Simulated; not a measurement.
## Nudged elastic band, with input and output: GaH3O2

The run: nudged elastic band of GaH3O2. Method and program: RKS PBE-D4/def2-SVP.

It belongs to a series of runs on one base structure; here: band between the two ends. Figures and captions count atoms from 1; the log counts them from 0 in places.

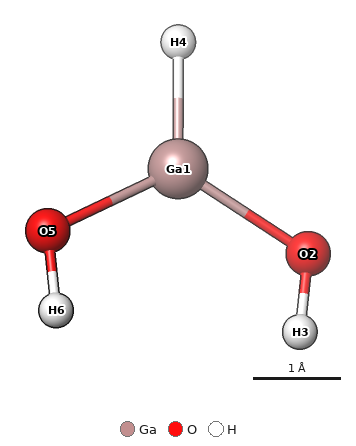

**Figure 1.** The input geometry (ball-and-stick view, seen at a tilt; atoms are numbered from 1 in the order of the input). Sticks mark near contacts. Bond lengths as drawn: Ga–H 1.55 Å, Ga–O 1.80 Å and H–O 0.97 Å.

**Input file**
```yaml
crystal:
  periodic: [false, false, false]
  atoms:
    - { symbol: Ga, position_ang: [0.501231, -0.050783, -0.031324] }
    - { symbol: O, position_ang: [0.655055, -0.188071, 1.761278] }
    - { symbol: H, position_ang: [-0.181307, -0.391302, 2.218209] }
    - { symbol: H, position_ang: [1.752014, 0.269781, -0.894429] }
    - { symbol: O, position_ang: [-1.103641, -0.286151, -0.821609] }
    - { symbol: H, position_ang: [-1.828352, -0.481576, -0.200226] }
basis:
  gaussian: { orbitals: def2-SVP }
hamiltonian:
  xc: pbe
  dispersion: d4
neb:
  order_check: false
  images: 5
  f_tol: 0.05
  max_iterations: 60
  final_atoms:
    - { symbol: Ga, position_ang: [-0.15173612, 1.07766778, -0.62011764] }
    - { symbol: O, position_ang: [1.04539513, 0.01972941, 1.1185259] }
    - { symbol: H, position_ang: [0.22613757, -0.55823108, 1.02858072] }
    - { symbol: H, position_ang: [1.77672648, -0.52589411, 0.76974112] }
    - { symbol: O, position_ang: [-1.09027546, -0.4653815, -0.01552796] }
    - { symbol: H, position_ang: [-2.0112476, -0.6759925, -0.24930315] }
  initial_path:
    images:
      - { positions_ang: [[0.501231, -0.050783, -0.031324], [0.655055, -0.188071, 1.761278], [-0.181307, -0.391302, 2.218209], [1.752014, 0.269781, -0.894429], [-1.103641, -0.286151, -0.821609], [-1.828352, -0.481576, -0.200226]] }
      - { positions_ang: [[0.33440956, -0.03603531, -0.02203992], [0.86622237, -0.12453253, 1.67871412], [0.00482142, -0.34754319, 2.09896992], [1.75368187, 0.17080829, -0.52444349], [-1.25377857, -0.19098727, -0.84448151], [-1.91035665, -0.59981199, -0.35482012]] }
      - { positions_ang: [[0.16758811, -0.02128762, -0.01275584], [1.07738975, -0.06099406, 1.59615025], [0.19094984, -0.30378437, 1.97973084], [1.75534974, 0.07183558, -0.15445799], [-1.40391614, -0.09582354, -0.86735402], [-1.99236131, -0.71804798, -0.50941424]] }
      - { positions_ang: [[0.00076667, -0.00653994, -0.00347176], [1.28855712, 0.00254441, 1.51358637], [0.37707827, -0.26002556, 1.86049176], [1.75701761, -0.02713713, 0.21552752], [-1.55405371, -0.00065982, -0.89022653], [-2.07436596, -0.83628397, -0.66400835]] }
      - { positions_ang: [[-0.05006759, 0.35486264, -0.20902039], [1.20750313, 0.00827275, 1.38189955], [0.3267647, -0.3594274, 1.58318808], [1.76358723, -0.19338946, 0.40026539], [-1.39946096, -0.15556704, -0.59866034], [-2.05332651, -0.78285348, -0.52577329]] }
      - { positions_ang: [[-0.10090186, 0.71626521, -0.41456901], [1.12644913, 0.01400108, 1.25021272], [0.27645114, -0.45882924, 1.3058844], [1.77015686, -0.35964178, 0.58500325], [-1.24486821, -0.31047427, -0.30709415], [-2.03228706, -0.72942299, -0.38753822]] }
      - { positions_ang: [[-0.15173612, 1.07766778, -0.62011764], [1.04539513, 0.01972941, 1.1185259], [0.22613757, -0.55823108, 1.02858072], [1.77672648, -0.52589411, 0.76974112], [-1.09027546, -0.4653815, -0.01552796], [-2.0112476, -0.6759925, -0.24930315]] }
```

Run on 1 thread of Arm Neoverse V1, 24 GiB of memory available, shared host.

Launch command:
```bash
dft run input.yaml --threads 1 --pin off --max-ram 2048MiB --backend cpu --events-out ev --progress --plain --runs-dir out
```

**Output**
```
Engine: dft, aarch64-unknown-linux-gnu
Functional definition: PBE
  parameter kappa = 0.804
  parameter beta = 0.06672455060314922
  exchange = pbe_x(kappa = kappa, mu = beta*pi^2/3)
  correlation = pbe_c(beta = beta)
815 factors; their error is unknown
mean field evaluation 1: about -56487.4460 eV, gradient 8.5e1 eV
mean field evaluation 2: about -56421.9277 eV, gradient 1.9e2 eV
mean field evaluation 4: about -56499.8238 eV, gradient 7.6e0 eV
mean field evaluation 8: about -56499.9568 eV, gradient 6.8e-2 eV
mean field -56499.92558863 eV, -2076.3339683572 hartree, gradient 6.5e-5 eV, S^2 0.000000; 0 other end points of the search recorded, 0 dependent functions left out
the calculation of the forces begins
reference -56499.92562398 eV, -2076.3339696562 hartree; 25, 25 occupied and 50, 50 virtual orbitals, 815 factors
815 factors; their error is unknown
mean field evaluation 16: about -56489.4704 eV, gradient 7.8e1 eV
mean field evaluation 32: about -56499.9134 eV, gradient 3.2e-5 eV
mean field -56499.91342413 eV, -2076.3335213199 hartree, gradient 3.2e-5 eV, S^2 0.000000; 0 other end points of the search recorded, 0 dependent functions left out
[... from here on the field's lines of each further geometry are left out, up to the last ...]
NEB iter   1: max|band force component| = 1.346e1 eV/Å  barrier→ = 4.7012 eV  barrier← = 4.6991 eV  Δτ_max = 0.2000 Å  (184 SCF iters)
NEB iter   2: max|band force component| = 5.707e0 eV/Å  barrier→ = 2.9341 eV  barrier← = 2.9320 eV  Δτ_max = 0.1947 Å  (160 SCF iters)
NEB iter   3: max|band force component| = 2.312e0 eV/Å  barrier→ = 2.3792 eV  barrier← = 2.3771 eV  Δτ_max = 0.1958 Å  (153 SCF iters)
NEB iter   4: max|band force component| = 1.275e0 eV/Å  barrier→ = 2.1910 eV  barrier← = 2.1889 eV  Δτ_max = 0.1928 Å  (148 SCF iters)
NEB iter   5: max|band force component| = 7.857e-1 eV/Å  barrier→ = 2.0980 eV  barrier← = 2.0959 eV  Δτ_max = 0.1964 Å  (151 SCF iters)
NEB iter   6: max|band force component| = 1.020e0 eV/Å  barrier→ = 2.0676 eV  barrier← = 2.0655 eV  Δτ_max = 0.0973 Å  (154 SCF iters)
NEB iter   7: max|band force component| = 9.199e-1 eV/Å  barrier→ = 1.9340 eV  barrier← = 1.9319 eV  Δτ_max = 0.0995 Å  (139 SCF iters)
NEB iter   8: max|band force component| = 5.490e-1 eV/Å  barrier→ = 1.8291 eV  barrier← = 1.8270 eV  Δτ_max = 0.1002 Å  (145 SCF iters)
NEB iter   9: max|band force component| = 1.199e0 eV/Å  barrier→ = 1.7077 eV  barrier← = 1.7056 eV  CI = image 3  Δτ_max = 0.0997 Å  (143 SCF iters)
NEB iter  10: max|band force component| = 8.731e-1 eV/Å  barrier→ = 1.8842 eV  barrier← = 1.8821 eV  CI = image 3  Δτ_max = 0.1967 Å  (142 SCF iters)
NEB iter  11: max|band force component| = 4.400e-1 eV/Å  barrier→ = 1.9748 eV  barrier← = 1.9727 eV  CI = image 3  Δτ_max = 0.0826 Å  (147 SCF iters)
NEB iter  12: max|band force component| = 1.992e-1 eV/Å  barrier→ = 1.9889 eV  barrier← = 1.9868 eV  CI = image 3  Δτ_max = 0.1726 Å  (134 SCF iters)
NEB iter  13: max|band force component| = 7.347e-2 eV/Å  barrier→ = 1.9833 eV  barrier← = 1.9812 eV  CI = image 3  Δτ_max = 0.1178 Å  (132 SCF iters)
NEB iter  14: max|band force component| = 5.411e-2 eV/Å  barrier→ = 1.9827 eV  barrier← = 1.9806 eV  CI = image 3  Δτ_max = 0.0457 Å  (133 SCF iters)
NEB iter  15: max|band force component| = 6.081e-2 eV/Å  barrier→ = 1.9825 eV  barrier← = 1.9804 eV  CI = image 3  Δτ_max = 0.0135 Å  (131 SCF iters)
NEB iter  16: max|band force component| = 6.050e-2 eV/Å  barrier→ = 1.9824 eV  barrier← = 1.9803 eV  CI = image 3  Δτ_max = 0.0230 Å  (130 SCF iters)
the calculation of the forces begins
reference -56499.75455896 eV, -2076.3276831327 hartree; 25, 25 occupied and 50, 50 virtual orbitals, 815 factors
815 factors; their error is unknown
mean field -56497.94650728 eV, -2076.2612384588 hartree, gradient 1.2e-5 eV, S^2 0.000000; 1 other end points of the search recorded, 0 dependent functions left out
the calculation of the forces begins
reference -56497.94654245 eV, -2076.2612397515 hartree; 25, 25 occupied and 50, 50 virtual orbitals, 815 factors
NEB iter  17: max|band force component| = 2.641e-2 eV/Å  barrier→ = 1.9824 eV  barrier← = 1.9803 eV  CI = image 3  Δτ_max = 0.0000 Å  (262 SCF iters)
```

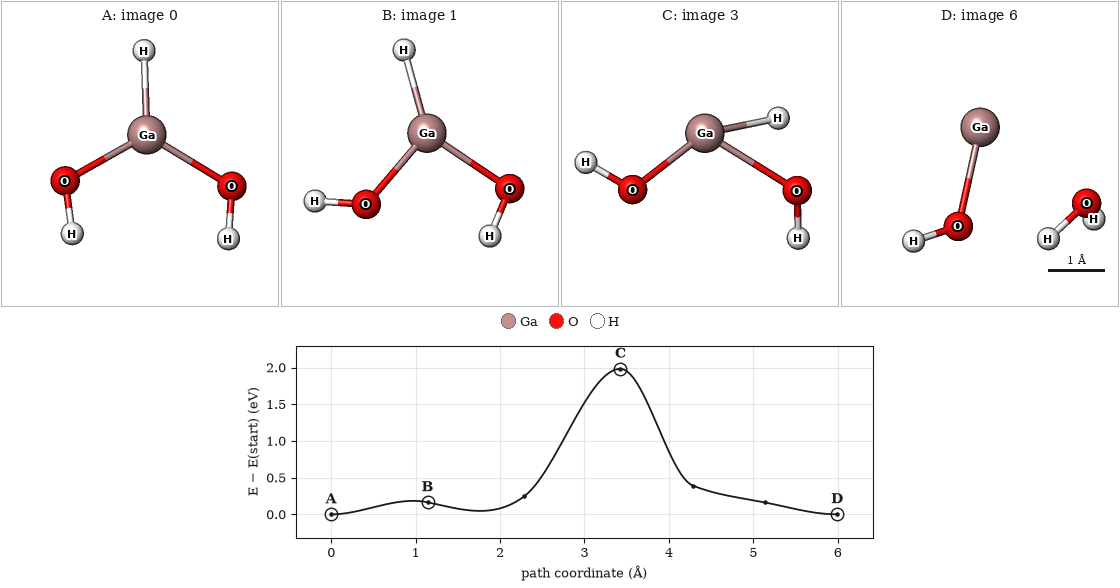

**Figure 2.** Images of the last band (counted from 0; ball-and-stick, seen at a tilt) above the energy along the path; the line is a cubic interpolation that uses the forces. The highest image is number 3, 1.982 eV above the start and 1.980 eV above the end (the climbing image); the end lies 0.002 eV above the start. The path is 5.99 Å long. The band converged in 17 iterations.

```
Total energy: -56498.02339684 eV, -2076.2640640982 hartree
Atom 0 at     0.170957    -0.148496    -0.358247 Å, force     0.003006    -0.000952    -0.000945 eV/Å
Atom 1 at     0.904093     0.295866     1.411013 Å, force    -0.000462     0.001699     0.000146 eV/Å
Atom 2 at     0.689939    -0.241170     2.206829 Å, force    -0.000203    -0.001112    -0.001801 eV/Å
Atom 3 at     1.685709    -0.307825     0.245311 Å, force     0.001340    -0.000164     0.000772 eV/Å
Atom 4 at    -1.633818    -0.250249    -0.303095 Å, force    -0.005579     0.000735     0.003327 eV/Å
Atom 5 at    -2.021881    -0.476227    -1.169913 Å, force     0.001898    -0.000206    -0.001498 eV/Å
Dipole moment:    -0.057803    -0.295220    -0.163764 e Å
this run last wrote the band of iteration 17 to [file]
```

**The last band as extended XYZ (Å, eV, eV/Å)**
```
6
Properties=species:S:1:pos:R:3:forces:R:3 image=0 energy=-56500.00575
Ga    0.5012   -0.0508   -0.0313   -0.0076  -0.0029   0.0082
O     0.6551   -0.1881    1.7613    0.0009   0.0011  -0.0046
H    -0.1813   -0.3913    2.2182   -0.0033  -0.0003  -0.0050
H     1.7520    0.2698   -0.8944    0.0035   0.0009  -0.0031
O    -1.1036   -0.2862   -0.8216    0.0047   0.0020  -0.0014
H    -1.8284   -0.4816   -0.2002    0.0020  -0.0008   0.0060
6
Properties=species:S:1:pos:R:3:forces:R:3 image=1 energy=-56499.84068
Ga    0.5748   -0.0789    0.0813   -0.1736  -0.0089  -0.0430
O     0.7062   -0.1655    1.8776    0.0534   0.1481  -0.0802
H    -0.2582   -0.1838    2.0849    0.3030  -0.0555   0.1820
H     1.5615    0.0426   -1.1289    0.0584  -0.0493   0.2689
O    -1.2303   -0.1177   -0.0613   -0.1123  -0.1374  -0.1155
H    -1.5590   -0.6247   -0.8217   -0.1288   0.1030  -0.2123
6
Properties=species:S:1:pos:R:3:forces:R:3 image=2 energy=-56499.76171
Ga    0.2763   -0.1387    0.0143    0.0911  -0.0388   0.3334
O     0.8334    0.1621    1.6953   -0.0367  -0.1055   0.2268
H     0.3003   -0.1761    2.4295   -0.3434   0.1287   0.2044
H     1.6711   -0.2151   -0.6436   -0.0151   0.0039  -0.8280
O    -1.4961   -0.2972   -0.2743    0.1164  -0.0059   0.0485
H    -1.7899   -0.4631   -1.1893    0.1876   0.0177   0.0149
6
Properties=species:S:1:pos:R:3:forces:R:3 image=3 energy=-56498.02336
Ga    0.1710   -0.1485   -0.3582    0.0030  -0.0010  -0.0009
O     0.9041    0.2959    1.4110   -0.0005   0.0017   0.0001
H     0.6899   -0.2412    2.2068   -0.0002  -0.0011  -0.0018
H     1.6857   -0.3078    0.2453    0.0013  -0.0002   0.0008
O    -1.6338   -0.2502   -0.3031   -0.0056   0.0007   0.0033
H    -2.0219   -0.4762   -1.1699    0.0019  -0.0002  -0.0015
6
Properties=species:S:1:pos:R:3:forces:R:3 image=4 energy=-56499.61226
Ga    0.0248    0.1515   -0.8040   -0.0658   0.0915  -0.3244
O     1.0355    0.1808    1.3189    0.0714   0.0124  -0.0792
H     0.8376   -0.5629    1.9271    0.0077  -0.0206  -0.1308
H     1.7795   -0.1219    0.7489    0.0787  -0.0360   0.4246
O    -1.6482   -0.3299   -0.1926    0.0136  -0.0135   0.0174
H    -2.2342   -0.4458   -0.9664   -0.1057  -0.0338   0.0925
6
Properties=species:S:1:pos:R:3:forces:R:3 image=5 energy=-56499.84246
Ga   -0.1451    0.7603   -0.7433   -0.0089   0.0781  -0.0242
O     1.0413    0.0690    1.1804   -0.0094   0.0119  -0.0394
H     0.5616   -0.7599    1.3946   -0.1272   0.0356  -0.0836
H     1.9097   -0.2207    0.8397    0.0337  -0.0620   0.0529
O    -1.3814   -0.4527   -0.0488    0.0809  -0.0161   0.0177
H    -2.1911   -0.5242   -0.5907    0.0309  -0.0475   0.0766
6
Properties=species:S:1:pos:R:3:forces:R:3 image=6 energy=-56500.00364
Ga   -0.1517    1.0777   -0.6201   -0.0037  -0.0083   0.0045
O     1.0454    0.0197    1.1185   -0.0196  -0.0118  -0.0087
H     0.2261   -0.5582    1.0286    0.0260   0.0089   0.0026
H     1.7767   -0.5259    0.7697   -0.0058   0.0005   0.0051
O    -1.0903   -0.4654   -0.0155   -0.0061   0.0115  -0.0066
H    -2.0112   -0.6760   -0.2493    0.0092  -0.0008   0.0032
```

**Results in brief**

| quantity | value |
| --- | --- |
| outcome | converged |
| highest image above the start | 1.982 eV |
| highest image above the end | 1.980 eV |
| wall time | 2.4 min |
| peak memory | 0.15 GiB |

**Notes**

Whether the highest image is a saddle point, and of what order, was not checked.
